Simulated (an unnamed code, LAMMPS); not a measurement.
# Aqueous N(CH3)4+ and OH-, 1.5 mol of salt per kg of water at 300 K (127 atoms): cost and accuracy of settings, part 3 of 3

Aim: see how far forces, energy, pressure and gap of aqueous N(CH3)4+ and OH-, 1.5 mol of salt per kg of water at 300 K (127 atoms) move when the settings change, and what each change costs. A setting counts as converged where the r.m.s. difference of forces stays under 1 % of the r.m.s. force.

unnamed code; Kohn-Sham DFT, PBE+D3(BJ), PAW (set soft_2), plane waves.

The cell: 4 C, 1 N, 85 H and 37 O. The network of contacts between molecules at the start is that of the classical potential that made the cell. The density was typed from a rule of thumb and may lie off the real one at this temperature. Sampling is at Γ alone, for a cell whose shortest periodic width is 11 Å.

So far. Step 8 (JTH PAW set (1380 eV)): Forces differ from the reference by 27 meV/Å r.m.s., 5.0 % of their size; the pressure by +0.12 GPa and the gap by -0.0079 eV. It took 1.8 min and 11 cycles; the reference's time can't be set against it, since the two runs asked for unlike analyses. Step 9 (Support functions medium): Forces differ from the reference by 12 meV/Å r.m.s., 2.2 % of their size, over a tolerance of 1 %; the energy by -5.6 meV/atom and the pressure by -0.075 GPa.

## (10) Functional PBEsol+D3(BJ)

PBEsol restores the gradient expansion of exchange for slowly varying densities and usually gives shorter bonds in solids than PBE. Besides, the parameters of the dispersion term change with the functional.

This step: Kohn-Sham DFT, PBEsol+D3(BJ), PAW (set soft_2), plane waves (unnamed code).

The input, input.yaml:

```yaml
crystal:
  lattice:
    - [10.69876, 0.0, 0.0]
    - [0.0, 10.69876, 0.0]
    - [0.0, 0.0, 10.69876]
  atoms:
    [... the 127 atom lines of step 3 ...]
kpoints:
  mp_grid: { grid: [1, 1, 1] }
hamiltonian:
  xc: pbesol
  dispersion: d3bj
scf:
  occupations: { method: fixed }
output:
  forces: true
  stress: true
  populations: true
  dos:
    method: { smearing: { sigma: 0.08 } }
    de: 0.1
    projected: { site_lists: { C: [C], H: [H], "N": ["N"], O: [O] } }
  eigenvalues: true
```

The run is started by

```
dft run input.yaml --threads 4 --pin off --max-ram 8192MiB --backend cpu --events-out ev --progress --plain --runs-dir out
```

Numbers of over 12 decimals in the logs are rounded to 6 here.

The log of the run:

```text
[...]
Crystal: 127 atoms, lattice volume = 1224.617 Å³
Basis set: ecut = 420 eV, 23847 PW (Γ), exchange–correlation on 144×144×144 points (8 copies of the dense FFT grid, shifted against one another)
Bands: 291, of which v1, the nominal top of the filled ones, is band 164 counted from 1 (163 counted from 0)
Symmetry: 1 space group operations
[...]
k-points: 1
[...]
SCF iter   1: F=—  HF=-23467.387881 eV  |F-HF|=—  |Δ(HF+E_count)|=         —  Δρ=5.94e-3  dr2=3.41e-1  ethr=1.77e-3  ⟨swp⟩=5.0  Hψ=1001  notcnv=0  defer=125
[...]
SCF iter   9: F=—  HF=-23467.283979 eV  |F-HF|=—  |Δ(HF+E_count)|=   7.07e-7  Δρ=3.04e-6  dr2=1.02e-7  ethr=3.05e-11  ⟨swp⟩=16.0  Hψ=2074  notcnv=0
SCF iter  10: F=-23467.283979 eV  HF=-23467.283979 eV  |F-HF|=5.50e-9  |Δ(HF+E_count)|=   3.45e-8  Δρ=1.08e-6  dr2=1.41e-8  ethr=3.05e-11  ⟨swp⟩=4.0  Hψ=704  notcnv=0
SCF 1 converged in 10 iterations: F = -23467.283979 eV  dr2 = 1.41e-8
[...]
SCF converged after 10 iterations
Free energy (F): -23467.283979 eV
[...]
Internal energy: -23467.283979 eV  (E = F + TS)
E sigma→0 (E₀):  -23467.283979 eV
Fermi energy:    -1.730863 eV
[...]
Σ components = -23467.283979   (vs F -23467.283979, Δ=0.00e0)
--- Forces (eV/Å), atoms counted from 1 ---
  atom   1  C      1.79921987    -1.55588356    -0.89764595
  atom   2  N     -1.27665467    -0.92367806     1.33350195
  atom   3  C     -0.78410520     0.78378551     2.57327809
  atom   4  C      0.72160218    -1.33766720    -0.74394626
[...]
atom 127  H     -0.70108441    -0.69154372     0.28755423
  max |Σ_I F_I| component: 3.09e-5 eV/Å
--- Stress (GPa, compression-positive) ---
       -2.747614       0.424849       0.061926
        0.424849      -2.662583      -0.149040
        0.061926      -0.149040      -2.512134
  P = ⅓ Tr σ = -2.6408 GPa (-26.408 kbar)
--- Band table (eV) ---
[...]
--- Löwdin populations: 127 sites ---
  site symbol       q [e]
     0      C      4.3350
     1      N      4.8448
     2      C      4.3514
[...]
126      H      0.6516
  spilling = 0.011178 (of n_electrons = 328.000000)
```

Wall time 11 s (4 threads of Arm Neoverse V2, shared host); peak memory 1.3 GiB.

Forces differ from the reference by 115 meV/Å r.m.s., 21 % of their size; the pressure by -0.33 GPa and the gap by -0.055 eV.

## (11) Accuracy high

The program's preset is set to high. The cutoff stays at 420 eV, so this doesn't test the plane-wave basis.

This step: Kohn-Sham DFT, PBE+D3(BJ), PAW (set soft_2), plane waves (unnamed code).

input.yaml, the sections that differ from step 10:

```yaml
hamiltonian:
  xc: pbe
  dispersion: d3bj
output:
  forces: true
  stress: true
  populations: intrinsic
  dos:
    method: { smearing: { sigma: 0.15 } }
    de: 0.1
    projected: { site_lists: { C: [C], H: [H], "N": ["N"], O: [O] } }
  eigenvalues: true
accuracy: high
# crystal, kpoints, scf: as in step 10
```

The log of the run:

```text
[...]
Crystal: 127 atoms, lattice volume = 1224.617 Å³
Basis set: ecut = 420 eV, 23847 PW (Γ), exchange–correlation on 162×162×162 points (8 copies of the dense FFT grid, shifted against one another)
Bands: 291, of which v1, the nominal top of the filled ones, is band 164 counted from 1 (163 counted from 0)
Symmetry: 1 space group operations
[...]
k-points: 1
[...]
SCF iter   1: F=—  HF=-23752.476963 eV  |F-HF|=—  |Δ(HF+E_count)|=         —  Δρ=3.34e-3  dr2=1.56e-1  ethr=1.77e-3  ⟨swp⟩=5.0  Hψ=996  notcnv=0  defer=125
[...]
SCF iter  10: F=—  HF=-23752.400018 eV  |F-HF|=—  |Δ(HF+E_count)|=   1.57e-8  Δρ=7.73e-7  dr2=5.84e-9  ethr=8.30e-12  ⟨swp⟩=2.0  Hψ=324  notcnv=0
SCF iter  11: F=-23752.400018 eV  HF=-23752.400018 eV  |F-HF|=1.38e-10  |Δ(HF+E_count)|=   1.01e-9  Δρ=2.89e-7  dr2=8.12e-10  ethr=1.00e-12  ⟨swp⟩=4.0  Hψ=745  notcnv=0
SCF 1 converged in 11 iterations: F = -23752.400018 eV  dr2 = 8.12e-10
[...]
SCF converged after 11 iterations
Free energy (F): -23752.400018 eV
[...]
Internal energy: -23752.400018 eV  (E = F + TS)
E sigma→0 (E₀):  -23752.400018 eV
Fermi energy:    -1.729469 eV
[...]
Σ components = -23752.400018   (vs F -23752.400018, Δ=0.00e0)
--- Forces (eV/Å), atoms counted from 1 ---
  atom   1  C      1.72255551    -1.36779228    -0.59001327
  atom   2  N     -1.28420260    -0.93191544     1.32361487
  atom   3  C     -0.46006280     0.52227695     2.65602401
  atom   4  C      0.34870587    -1.63836365    -0.79897305
[...]
atom 127  H     -0.60729767    -0.59829327     0.23213701
  max |Σ_I F_I| component: 1.03e-5 eV/Å
--- Stress (GPa, compression-positive) ---
       -2.433074       0.435376       0.119211
        0.435376      -2.386399      -0.162095
        0.119211      -0.162095      -2.102009
  P = ⅓ Tr σ = -2.3072 GPa (-23.072 kbar)
--- Band table (eV) ---
[...]
--- intrinsic populations: 127 sites ---
  site symbol       q [e]
     0      C      4.3883
     1      N      4.8895
     2      C      4.3989
[...]
126      H      0.6637
  spilling = 0.000000 (of n_electrons = 328.000000)
```

Elapsed: 12 s, on 4 threads; peak memory 1.4 GiB; 46 s of CPU time.

Forces differ from the reference by 0.009 meV/Å r.m.s., 0.0016 % of their size, well within a tolerance of 1 %.

## (12) What each setting buys

Differences are against the plane-wave reference (Kohn-Sham DFT, PBE+D3(BJ), PAW (set soft_2), plane waves), whose r.m.s. force component is 0.541 eV/Å. Energies are set beside the reference only for runs with its functional, potentials and electron count. The program adds a Pulay correction for the finite basis to its stress, so pressure follows the cutoff otherwise than in a code without one. Times are for 4 threads of Arm Neoverse V2, shared host. The reference's time includes ELF and grids, which some other runs skip.

```tsv
run	Δ force, r.m.s. (meV/Å)	share of r.m.s. force (%)	Δ energy (meV/atom)	Δ pressure (GPa)	Δ gap (eV)	cycles	time	host memory (GiB)
reference	-	-	-	-	-	9	12 s	1.3
support functions low	12.1	2.24	-5.64	-0.0757	-5.0e-4	11	70 s	2.2
cutoff 500 eV	5.82	1.07	-3.79	-0.0352	9.0e-4	9	12 s	1.7
cutoff 250 eV	145	26.8	603	-0.953	-0.139	10	6 s	0.80
functional PBE0+D3(BJ)	336	62.1	-	-2.30	2.64	15	2.2 min	2.9
JTH PAW set (1380 eV)	26.8	4.95	-	0.118	-0.0079	11	1.8 min	7.0
support functions medium	11.8	2.19	-5.65	-0.0753	0	13	78 s	2.3
functional PBEsol+D3(BJ)	115	21.3	-	-0.334	-0.0553	10	11 s	1.3
accuracy high	0.009	0.0016	0	0	0	11	12 s	1.4
```

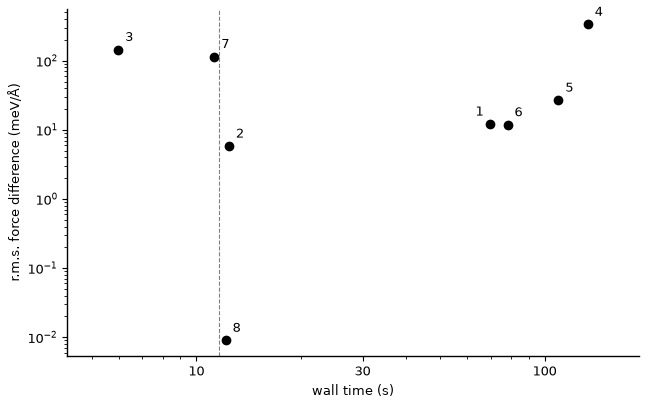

Force difference from the reference against wall time; the dashed line marks the reference's time. Points: 1 support functions low; 2 cutoff 500 eV; 3 cutoff 250 eV; 4 functional PBE0+D3(BJ); 5 JTH PAW set (1380 eV); 6 support functions medium; 7 functional PBEsol+D3(BJ); 8 accuracy high.

## (13) The reference in detail

With the settings judged, the reference run is read for its physics.

Neighbours are counted within 1.21 Å (H-O), 1.34 Å (H-C), 1.79 Å (C-N).

Length of the force by element and coordination:

```tsv
element	coordination	atoms	mean length of the force (eV/Å)	spread	least	most
C	all	4	2.11	0.444	1.57	2.75
H	all	85	0.867	0.290	0.310	1.73
N	all	1	2.07	0	2.07	2.07
O	all	37	0.652	0.23	0.278	1.30
O	1	1	0.873	0	0.873	0.873
O	2	36	0.646	0.230	0.278	1.30
```

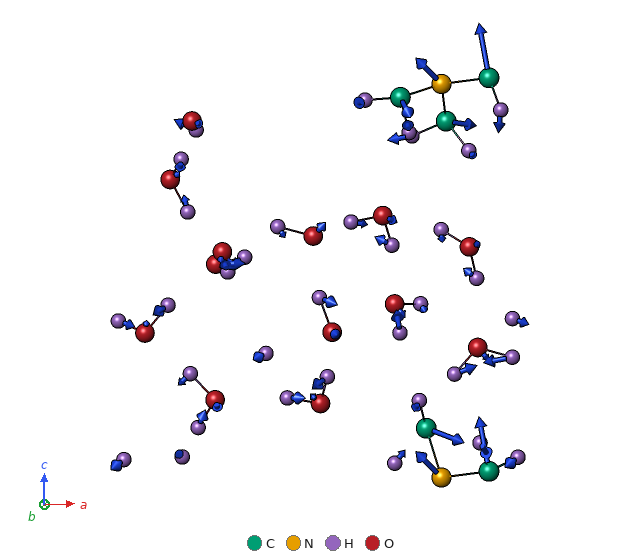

Forces as arrows; the longest in the cell is 2.75 eV/Å. Drawn is a slice 4 Å thick, seen along the normal of the ac plane. Bonds to atoms that aren't drawn are left out.

Löwdin charges by element and coordination (they lack the spilled electrons, 0.029 e an atom on average):

```tsv
element	coordination	atoms	mean charge (e)	spread	least	most
C	all	4	-0.340	0.0191	-0.368	-0.316
H	all	85	0.363	0.06	0.181	0.422
N	all	1	0.148	0	0.148	0.148
O	all	37	-0.699	0.0385	-0.860	-0.630
O	1	1	-0.860	0	-0.860	-0.860
O	2	36	-0.695	0.028	-0.765	-0.630
```

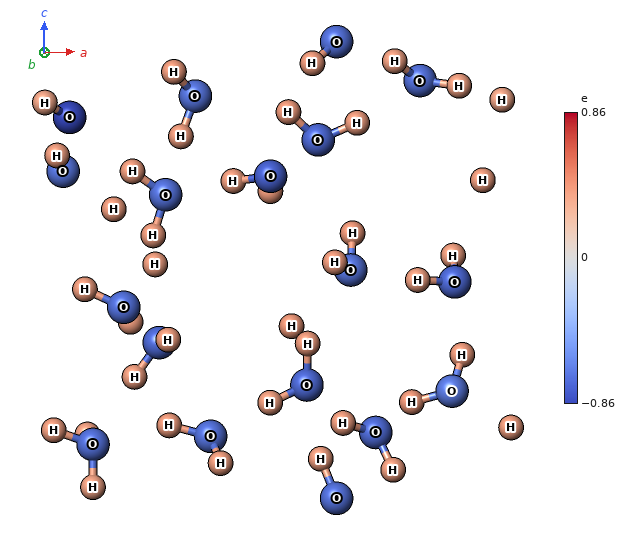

Atoms coloured by Löwdin charge. Drawn is a slice 4 Å thick, seen along the normal of the ac plane. Bonds to atoms that aren't drawn are left out.

States in the cell by windows of 1 eV, zero at the Fermi level; the larger projections on atomic orbitals stand beside the total:

```tsv
from (eV)	to (eV)	total	O p	H s	C p
-14	-13	0.2	0.0	0.0	0.0
-13	-12	5.8	0.0	1.5	0.2
-12	-10	0.0	0.0	0.0	0.0
-10	-9	2.0	0.0	0.8	0.4
-9	-8	7.4	5.0	2.2	0.0
-8	-7	39.0	24.1	11.1	1.9
-7	-6	31.6	20.6	9.0	0.9
-6	-5	3.1	0.1	1.0	1.8
-5	-4	26.2	16.4	4.1	2.8
-4	-3	36.5	23.8	4.8	4.3
-3	-2	26.1	23.0	1.0	0.2
-2	-1	51.8	50.5	0.3	0.1
-1	0	21.8	21.4	0.2	0.0
0	1	0.5	0.5	0.0	0.0
1	3	0.0	0.0	0.0	0.0
3	4	2.0	0.1	1.3	0.0
4	5	0.2	0.0	0.1	0.0
```

With fixed occupations the program's Fermi level is the highest filled level; weight inside the gap is the broadening of levels at its edges.

Between -20 and -14 eV lie 76 more states.

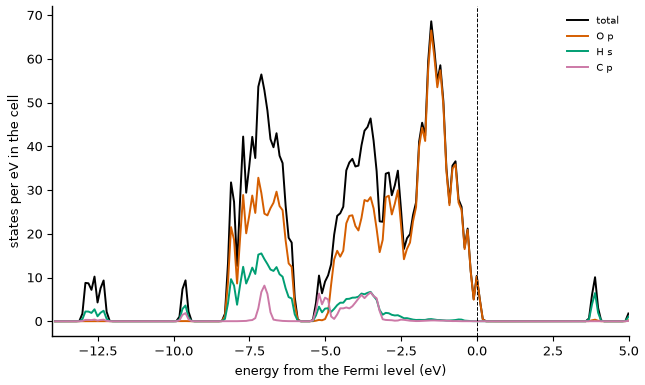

Total and projected density of states, with the broadening of the input.

The levels nearest the highest filled one (over half full), pooled over k-points and spins:

```tsv
level less the highest filled one (eV)	occupation
-0.605	2
-0.517	2
-0.490	2
-0.300	2
-0.285	2
0	2
3.87	0
5.14	0
5.39	0
5.48	0
5.70	0
5.74	0
```

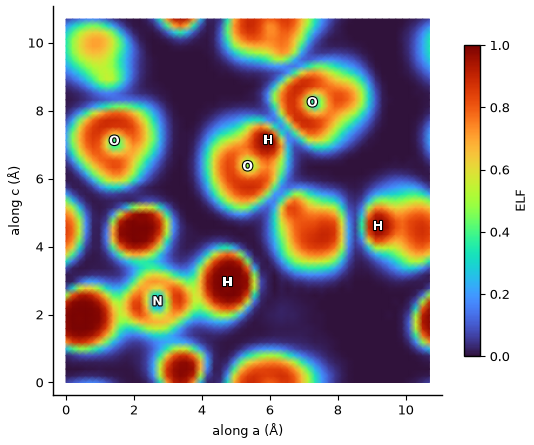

ELF in the ac plane at fractional y = 0.001, with atoms of N and H and O within 0.2 Å of it. It is the smooth field of the valence electrons, not physical close to the nuclei. The map starts off the cell's origin, so that atoms lie inside it.

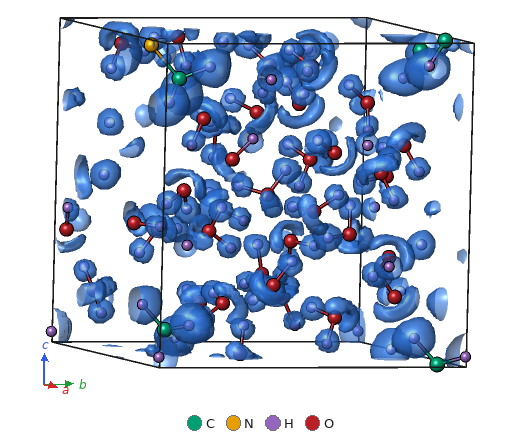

Surface of ELF = 0.85. Bonds to atoms that aren't drawn are left out.

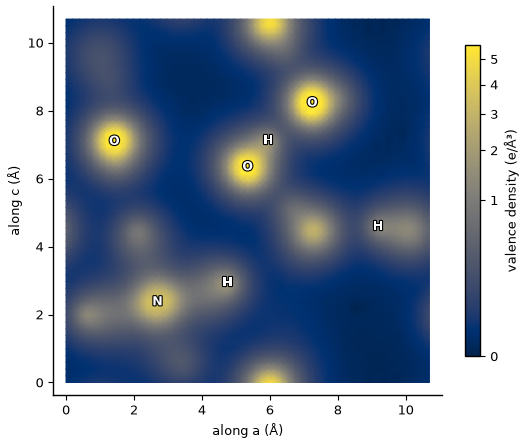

Valence density in the ac plane at fractional y = 0.001, with atoms of N and H and O within 0.2 Å of it. It is the smooth field of the valence electrons, not physical close to the nuclei. The map starts off the cell's origin, so that atoms lie inside it. The colour scale is stretched toward low values.

Mean Löwdin charges: C -0.34, H +0.36, N +0.15, O -0.70 e (they miss 1.1 % of the electrons, so they add up to more than the cell's charge). The largest share in the top eV of filled states is O p (99 % of the projected weight), and in the lowest eV of empty states H s (69 % of the projected weight).

## (14) Local order

Bonds and neighbours are counted at the geometry of the runs.

Density 1.00 g/cm³, 9.643 Å³ an atom.

g(r), total and by pair (bins of 0.2 Å):

```tsv
r (Å)	total	H-H	H-O	H-C	H-N	O-O	O-C
0.90	2.29	0.00	5.85	0.00	0.00	0.00	0.00
1.10	2.73	0.00	5.45	14.25	0.00	0.00	0.00
1.30	0.00	0.00	0.00	0.00	0.00	0.00	0.00
1.50	0.13	0.00	0.06	0.00	0.00	0.00	0.00
1.70	1.36	2.20	0.97	0.00	0.00	0.00	0.00
1.90	0.87	0.61	1.52	0.00	0.00	0.00	0.00
2.10	0.66	0.89	0.29	0.00	13.96	0.00	0.00
2.30	0.42	0.81	0.12	0.00	1.16	0.00	0.00
2.50	0.87	1.43	0.24	0.92	0.00	0.43	0.00
2.70	1.05	1.14	0.49	3.14	0.00	2.50	0.00
2.90	0.95	0.73	1.01	0.70	0.00	2.32	0.00
3.10	0.88	0.68	1.22	0.44	0.00	0.89	0.00
3.30	1.20	0.87	1.71	1.05	0.00	0.87	1.24
3.50	1.11	0.94	1.34	1.78	0.00	0.81	1.34
3.70	1.17	1.32	1.07	0.62	0.00	1.21	1.69
3.90	0.95	1.06	0.82	0.84	0.00	1.21	0.85
4.10	1.12	1.18	1.13	1.10	0.66	0.76	0.79
4.30	0.98	1.06	0.94	0.55	2.20	0.97	0.53
4.50	0.92	0.91	0.89	1.21	1.97	0.84	0.82
4.70	0.95	0.94	0.88	0.58	1.27	1.44	0.90
4.90	1.01	1.05	1.02	0.53	1.19	1.07	0.69
5.10	0.99	0.92	0.94	1.27	1.10	1.16	2.03
```

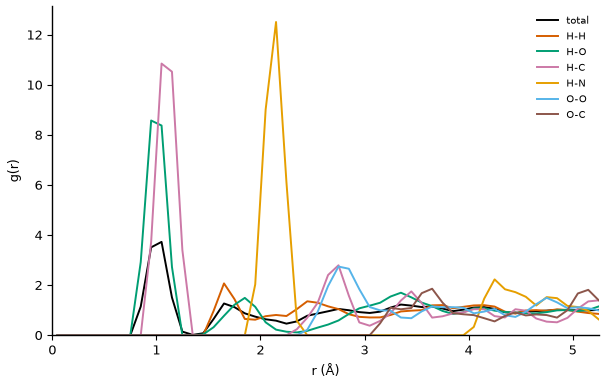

Pair distribution functions, lightly smoothed.

Bonds by pair of elements; cutoffs follow the first minimum of g(r), held within bounds set by covalent radii, and pairs that aren't listed don't count as bonded:

```tsv
pair A-B	cutoff (Å)	bonds	mean length (Å)	spread (Å)	shortest (Å)	B about A	A about B
H-O	1.21	73	0.999	0.005	0.954	0.859	1.97
H-C	1.34	12	1.10	0.024	1.07	0.141	3
C-N	1.79	4	1.51	0.039	1.46	1	4
```

How many atoms have how many bonded neighbours:

```tsv
element	mean	1	2	4
C	4	0	0	4
H	1	85	0	0
N	4	0	0	1
O	1.97	1	36	0
```

Bond angles (no mean is given where the spread exceeds 20°):

```tsv
angle	count	mean (°)	spread (°)
H-O-H	36	110	0
H-C-N	12	109	4.2
H-C-H	12	110	4.1
C-N-C	6	109	2
```

Hydrogen bonds between water molecules (O–O under 3.5 Å, H–O···O angle under 30°):

```tsv
hydrogen bonds to other water	molecules
0	0
1	0
2	3
3	17
4	15
5	1
```

By these cutoffs all C atoms have 4, all H atoms have 1, all N atoms have 4 and 97 % of O atoms have 2 bonded neighbours. The 36 water molecules hold 3.39 hydrogen bonds each to other water on average, with a mean O–O distance of 2.83 Å.

Local excerpt of 13 atoms (numbers count through the whole input) about C3, which bears the longest force; x, y, z are measured from there.

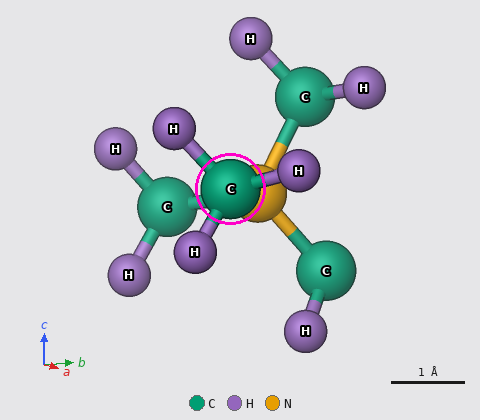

The atoms of the table, within 2.8 Å (arrows a, b, c point along x, y, z); some may hide others; the central atom is ringed.

```tsv
atom	x	y	z	distance (Å)	bonds	Löwdin charge (e)	Fx	Fy	Fz (eV/Å)
C3	0.00	0.00	0.00	0.00	4	-0.33	-0.46	0.52	2.66
H10	0.27	-0.63	-0.82	1.07	1	0.22	-0.09	0.09	-1.01
H11	0.83	0.69	0.32	1.13	1	0.21	-0.63	-0.82	-0.38
H9	-0.29	-0.72	0.84	1.15	1	0.21	0.52	1.10	-0.80
N2	-1.23	0.88	-0.24	1.53	4	0.15	-1.28	-0.93	1.32
C4	-2.41	-0.01	-0.52	2.46	4	-0.37	0.35	-1.64	-0.80
C5	-1.04	1.82	-1.33	2.48	4	-0.35	1.40	0.66	-0.28
H16	-0.46	1.29	-2.09	2.50	1	0.23	0.24	0.34	-0.27
C1	-1.58	1.71	1.03	2.55	4	-0.32	1.72	-1.37	-0.59
H7	-0.62	2.22	1.25	2.62	1	0.21	-0.70	0.18	0.18
H13	-2.22	-0.64	-1.42	2.71	1	0.21	-0.03	0.77	0.46
H14	-2.61	-0.70	0.30	2.72	1	0.23	0.39	-0.06	0.51
H8	-1.82	1.00	1.85	2.78	1	0.21	-0.17	0.48	-0.47
```

The column of bonds counts only the pairs H-O within 1.21 Å, H-C within 1.34 Å, C-N within 1.79 Å; other neighbours, such as metal atoms beside each other in a compound, aren't counted, and periodic images can show an atom twice.

## (15) Summary of results

* free energy per atom: -187.0268 eV/atom
* pressure: -2.307 GPa
* r.m.s. force component: 0.5413 eV/Å
* gap (highest filled to lowest empty level): 3.873 eV
* wall time of the 9 DFT runs: 7.4 min

Tightening the reference moves its forces by 1.1 % with a cutoff of 500 eV and 0.0016 % with the preset high at the same cutoff, so it isn't converged in the basis. No finished run tests a denser k-mesh on its own, so convergence there is open. Of the other numerical variants, support functions medium (2.2 %), support functions low (2.2 %) and cutoff 250 eV (27 %) lie over 1 %. Among the changes of functional, dispersion, potentials or spin set against this reference, functional PBE0+D3(BJ) moves the forces most, by 336 meV/Å r.m.s. (62 %). At 127 atoms the fastest of the runs at a preset level, support functions low, takes roughly 6.0 times the time of plane waves (whose run also made extra analyses, so the like-for-like ratio is larger), in 11 SCF cycles against 9. Differences between support functions and plane waves include what basis error the plane-wave run still has. The gap changes by +2.64 eV with PBE0 (besides, the parameters of the dispersion term change with the functional).

Between filled and empty levels lie 3.87 eV (at Γ alone); a semilocal functional tends to put such gaps too low. In a disordered cell it changes from sample to sample and from frame to frame. By these cutoffs all C atoms have 4, all H atoms have 1, all N atoms have 4 and 97 % of O atoms have 2 bonded neighbours. The 36 water molecules hold 3.39 hydrogen bonds each to other water on average, with a mean O–O distance of 2.83 Å.

What to keep in mind: The force components of 0.54 eV/Å r.m.s. hold both thermal displacement and the mismatch between the potential that made the cell and DFT, above all in bond lengths inside molecules. The pressure of -2.3 GPa is that of one thermal frame, in which the classical model's bond lengths enter as well as the volume, without the kinetic term and with the strain of bonds inside molecules.

[Logs are printed without paths, hosts, clocks, repeated set-up lines and the standing remarks that a program may print on its own settings, such as how far it seeks lower states.]

[Hosts, paths, dates, database ids (printed as entryN), source tags and the programs' standing remarks are cut or masked in the printed files.]
